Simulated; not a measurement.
# Phonon branches of Li₃ClO

Li₃ClO, cubic, space group Pm3̄m (No. 221); a = 3.840 Å. Frequencies computed with PBEsol from force constants that density-functional perturbation theory gave on 4 × 4 × 4 wavevectors (a plane-wave cutoff of 420 eV and 8 × 8 × 8 k-points), at the computed lattice constants. The density of states is smoothed a little.

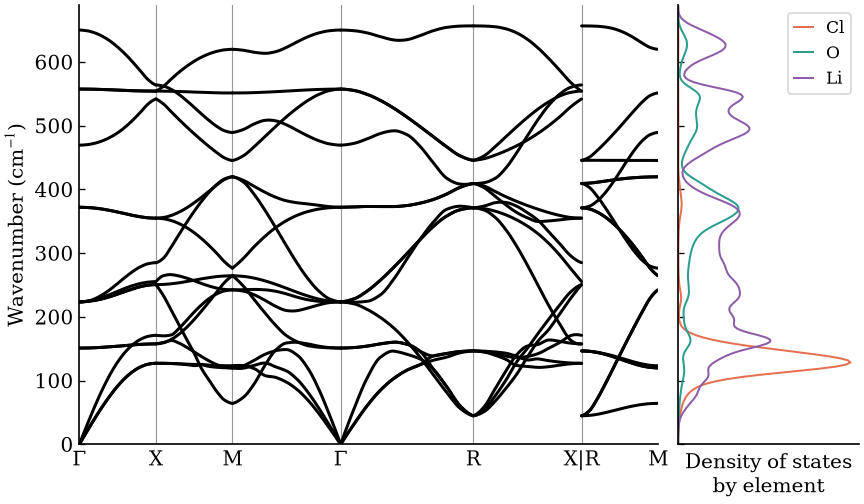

**How many atoms does the primitive cell hold, judging by the number of branches?** Five: there are 15 branches, three for each atom.

**What is the highest frequency on the path, in cm⁻¹ and in meV?** 657 cm⁻¹, which is 81.4 meV.

**What do the slopes of the acoustic branches at Γ tell?** The slopes of the acoustic branches next to Γ give speeds of sound towards X of 4.7 km/s for the two transverse waves and 6.9 km/s for the longitudinal one.

**Which of the acoustic branches coincide along a line from Γ?** Along Γ–X, for example, the two lowest branches coincide: they are the transverse acoustic pair, which reaches 127 cm⁻¹ at X.

Close to Γ the long-range electric field of the longitudinal optical vibrations matters: towards X the highest mode starts at 650 cm⁻¹, while without that field no zone-centre mode would lie above 558 cm⁻¹.

The run (DFPT phonons, PBEsol, Li3ClO, 5 atoms, k-mesh 8×8×8, cutoff 420 eV, q-mesh 4×4×4) took 2.1 min on 8 threads of Arm Neoverse V2, shared host.
